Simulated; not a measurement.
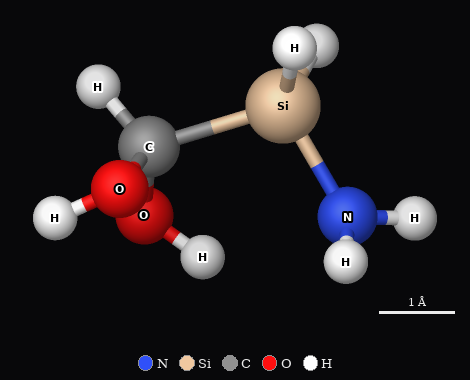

Fig. 1: The structure as given in the input (ball-and-stick view, seen at a tilt). Bond lengths as drawn: C–H 1.10 Å, C–O 1.40 to 1.41 Å, C–Si 1.90 Å, H–N 1.01 Å, H–O 0.96 to 0.97 Å, H–Si 1.49 Å and N–Si 1.73 Å.

# CH7NO2Si (charge −1): single-point calculation

System: CH7NO2Si, charge −1, multiplicity 2.
Method: UKS HSE06-d3bjatm/cc-pVTZ-DK.

The geometry comes from this level: PBE0-D4/def2-TZVP.

The input
```yaml
crystal:
  periodic: [false, false, false]
  atoms:
    - {symbol: N, position_ang: [-1.392725, -0.672937, -0.709366]}
    - {symbol: Si, position_ang: [-0.585995, -0.446749, 0.804343]}
    - {symbol: C, position_ang: [1.042954, 0.398268, 0.297352]}
    - {symbol: O, position_ang: [1.580140, -0.272183, -0.811691]}
    - {symbol: O, position_ang: [0.704515, 1.735863, -0.008582]}
    - {symbol: H, position_ang: [-1.942174, -1.504386, -0.855079]}
    - {symbol: H, position_ang: [-1.830876, 0.122683, -1.148295]}
    - {symbol: H, position_ang: [-1.322429, 0.374822, 1.803247]}
    - {symbol: H, position_ang: [-0.323010, -1.800187, 1.356882]}
    - {symbol: H, position_ang: [1.825056, 0.364308, 1.065515]}
    - {symbol: H, position_ang: [0.834136, -0.512713, -1.380905]}
    - {symbol: H, position_ang: [1.487308, 2.158212, -0.379419]}
basis:
  gaussian: {orbitals: cc-pVTZ-DK}
total_charge: -1
magnetization: {spin_polarized: true, initial_magnetization: 1}
hamiltonian: {xc: {name: HSE06}, dispersion: d3bjatm}
accuracy: high
outputs: {forces: true}
output: {forces: true}
```

Run as:
```bash
dft run in.yaml --threads 4 --pin off --events-out ev --progress --plain --max-ram 10444MiB
```

Log
```
Error: YAML parse error: error: line 22 column 1: unknown field `outputs`, expected one of crystal, accuracy, basis, kpoints, hamiltonian, magnetization, projection, total_charge, correlation, batch, efield, external_charges, scf, relax, neb, saddle, md, ramp, phonons, dielectric, real_time, elastic, magnetic_configurations, gw, evaluate, workflow, output, checkpoint, execution
  --> <input>:22:1
   |
20 | hamiltonian: {xc: {name: HSE06}, dispersion: d3bjatm}
21 | accuracy: high
22 | outputs: {forces: true}
   | ^ unknown field `outputs`, expected one of crystal, accuracy, basis, kpoints, hamiltonian, magnetization, projection, total_charge, correlation, batch, efield, external_charges, scf, relax, neb, saddle, md, ramp, phonons, dielectric, real_time, elastic, magnetic_configurations, gw, evaluate, workflow, output, checkpoint, execution
23 | output: {forces: true}
   |
```

Outcome

| quantity | value |
| --- | --- |
| outcome | refused by the program |
| hardware | 4 threads of Arm Neoverse V2, 23 GiB of memory available, shared host |

A setting was made wrong on purpose: key. The program refused the input: “YAML parse error: error: line 22 column 1: unknown field `outputs`, expected one of crystal, accuracy, basis, kpoints, hamiltonian, magnetization, projection, total_charge, correlation, batch, efield, external_charges, scf, relax, neb, saddle, md, ramp, phonons, dielectric, real_time, elastic, magnetic_configurations, …”

The run behind this (12 atoms in its input) lasted 0.05 s of wall time on 4 threads of Arm Neoverse V2. The machine was shared with other jobs. The program was a development build.
